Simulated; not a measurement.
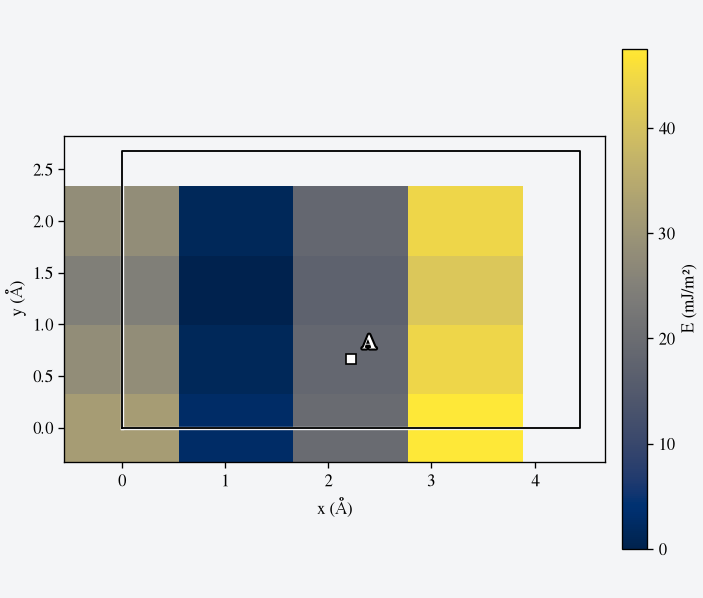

A bilayer of two SiO sheets of the puckered type, the upper one turned by 180 degrees about the normal (8 atoms in the cell). The upper layer of a bilayer is slid over the lower one; relaxed at each slide: nothing; the origin of the map has Si6 above Si1; the distance between the facing planes is held at 4.25 Å. Places are given modulo a cell vector. The map is drawn in real space over the plane of the slide. Grid: 4 × 4 points; 12 points were computed and 4 follow by symmetry. Energies: mJ/m², counted from the lowest grid point. At a held distance the lowest stacking need not be the one that binds best once the distance relaxes. Computed with an electronic-structure code, DFT PBE+D3(BJ), scalar-relativistic, plane waves, PAW. Settings: cutoff 420 eV, k-mesh 6×10×1, gaussian smearing 0.05 eV, no spin polarisation.

Drawn: one coloured cell a grid point, the outline of one cell of the plane, the point A.

Which way does the force act at A, and how strong is it?

Answer. A, at (2/4, 1/4) of the cell vectors, is not a stationary point. The computed force is 0.02 eV/Å in the plane, pointing left in the picture (components −0.020 and 0.002 eV/Å, for the cell of 11.86 Å², or 28 mJ/m² for each Å).

PAW datasets: the set soft_1.

Cost: the run behind this (8 atoms in its input) took 4.6 min on one thread of Arm Neoverse V2. The command was `dft run input.yaml --threads 1 --pin off --max-ram 3072MiB --backend cpu --events-out ev --progress --plain --runs-dir out`. The host was shared with other jobs. The program was a development build.
